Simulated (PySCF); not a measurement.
## Atomic calculation, with input and output: Mo

Mo, configuration 1s2 2s2 2p6 3s2 3p6 3d10 4s2 4p6 4d4 5s2, multiplicity 5. Computed at this level: unrestricted r2SCAN, x2c-TZVPPall plus 1 even-tempered diffuse shell per l, spin-free X2C-1e, Gaussian nucleus (PySCF).

**Output (extracts)**
```
damping factor = 0
level_shift factor = 0
DIIS = <class 'pyscf.scf.diis.CDIIS'>
diis_start_cycle = 1
diis_space = 10
diis_damp = 0
SCF conv_tol = 1e-09
SCF conv_tol_grad = None
number electrons alpha = 23  beta = 19
XC functionals = R2SCAN
    J. W. Furness, A. D. Kaplan, J. Ning, J. P. Perdew, and J. Sun.,  J. Phys. Chem. Lett. 11, 8208-8215 (2020)
    J. W. Furness, A. D. Kaplan, J. Ning, J. P. Perdew, and J. Sun.,  J. Phys. Chem. Lett. 11, 9248-9248 (2020)
    J. W. Furness, A. D. Kaplan, J. Ning, J. P. Perdew, and J. Sun.,  J. Phys. Chem. Lett. 11, 8208-8215 (2020)
    J. W. Furness, A. D. Kaplan, J. Ning, J. P. Perdew, and J. Sun.,  J. Phys. Chem. Lett. 11, 9248-9248 (2020)
cycle= 1 E= -4048.27788757172  delta_E= -0.0154  |g|= 0.0529  |ddm|= 0.454
cycle= 2 E= -4048.27960778  delta_E= -0.00172  |g|= 0.0218  |ddm|= 0.115
cycle= 3 E= -4048.28016396166  delta_E= -0.000556  |g|= 0.00837  |ddm|= 0.0583
cycle= 4 E= -4048.28060010587  delta_E= -0.000436  |g|= 0.00752  |ddm|= 0.0875
cycle= 5 E= -4048.28068451486  delta_E= -8.44e-05  |g|= 0.00196  |ddm|= 0.0379
cycle= 6 E= -4048.28069582975  delta_E= -1.13e-05  |g|= 0.00167  |ddm|= 0.0143
cycle= 7 E= -4048.28072497512  delta_E= -2.91e-05  |g|= 0.00348  |ddm|= 0.0247
cycle= 8 E= -4048.28070020428  delta_E= 2.48e-05  |g|= 0.000158  |ddm|= 0.021
cycle= 9 E= -4048.28070018597  delta_E= 1.83e-08  |g|= 6.44e-05  |ddm|= 0.000653
cycle= 10 E= -4048.28070018244  delta_E= 3.53e-09  |g|= 2.84e-05  |ddm|= 0.000308
cycle= 11 E= -4048.28070019012  delta_E= -7.68e-09  |g|= 7.38e-05  |ddm|= 0.000607
cycle= 12 E= -4048.28070019378  delta_E= -3.66e-09  |g|= 8.41e-05  |ddm|= 7.14e-05
cycle= 13 E= -4048.28070018065  delta_E= 1.31e-08  |g|= 4.15e-06  |ddm|= 0.000467
cycle= 14 E= -4048.28070018061  delta_E= 3.82e-11  |g|= 1.33e-06  |ddm|= 2.3e-05
converged SCF energy = -4048.28070018061  <S^2> = 6.0234923  2S+1 = 5.0093881
```

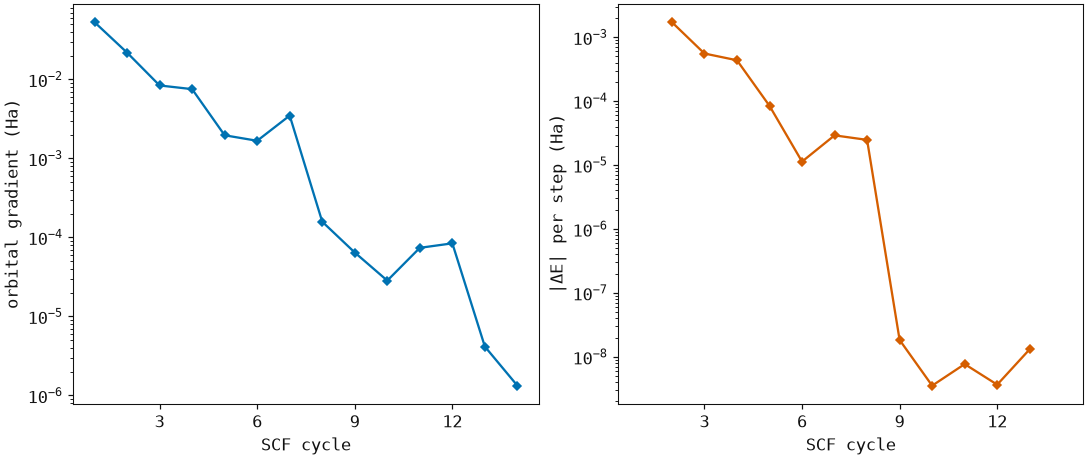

Convergence: orbital gradient and change of the energy from step to step (the smallest changes aren't drawn) against the SCF cycle. The residual falls unevenly and jumps up by a factor of two or more twice on the way down. It goes from 0.053 to 1.3×10⁻⁶ in 14 steps.

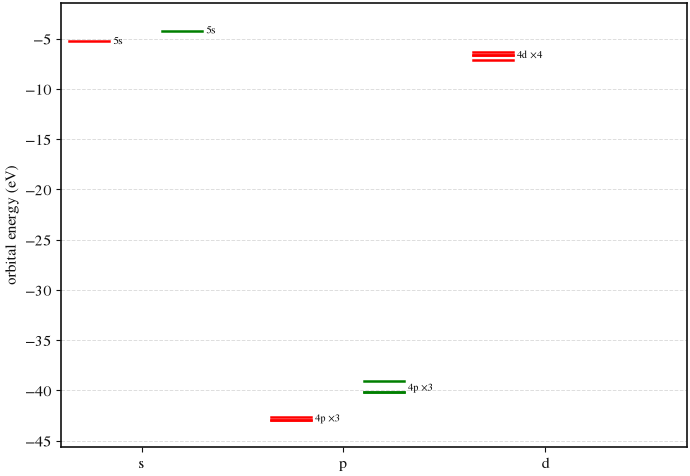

Orbital energies of the mean field, from the top down to −42.9 eV, by angular momentum, α spin at the left of each column and β at the right; ×n counts the orbitals under one label. Empty levels that the record names by l alone aren't drawn. The highest filled orbital is 5s β at −4.21 eV, the lowest empty one d α at −5.59 eV.

**Input**
```python
from pyscf import gto, scf, dft, mp, cc
import basis_set_exchange as bse
mol = gto.M(atom="Mo 0 0 0", charge=0, spin=4, symmetry="D2h",
            basis=gto.basis.parse(bse.get_basis("x2c-TZVPPall", elements=["Mo"], fmt="nwchem", header=False, augment_diffuse=1)),
            nucmod="G")
mf = dft.UKS(mol, xc="R2SCAN").sfx2c1e()
mf.irrep_nelec = {'Ag': (8, 7), 'B1g': (2, 1), 'B2g': (2, 1), 'B3g': (2, 1), 'B1u': (3, 3), 'B2u': (3, 3), 'B3u': (3, 3)}
mf.kernel()
```

The script is an equivalent of what the driver set up; the driver started from orbitals of its own, so the log can be shorter than this script's would be, and it computed the properties (radii, ⟨L²⟩, response) afterwards. It held the occupations shell by shell, which the script's counts by irreducible representation don't always enforce.

Launched within a batch (the task file carries these settings):
```bash
OMP_NUM_THREADS=1 python <driver script> TASK.json OUT
```

**Results in brief**

```
      quantity                      value
       outcome                  converged
  total energy         −4048.2807 hartree
          ⟨S²⟩                      6.023
          ⟨L²⟩                       7.21
SCF iterations                         14
      hardware  1 CPU thread, shared host
      CPU time    4.1 s (integrals apart)
```

**Remarks**

The driver held the occupations shell by shell, and empty d levels lie below the filled 5s. The script shown fixes the counts by irreducible representation only, so by itself it can fall to another configuration. This is not the ground configuration of the species. ⟨L²⟩ departs from that of the intended term, so the determinant mixes terms.
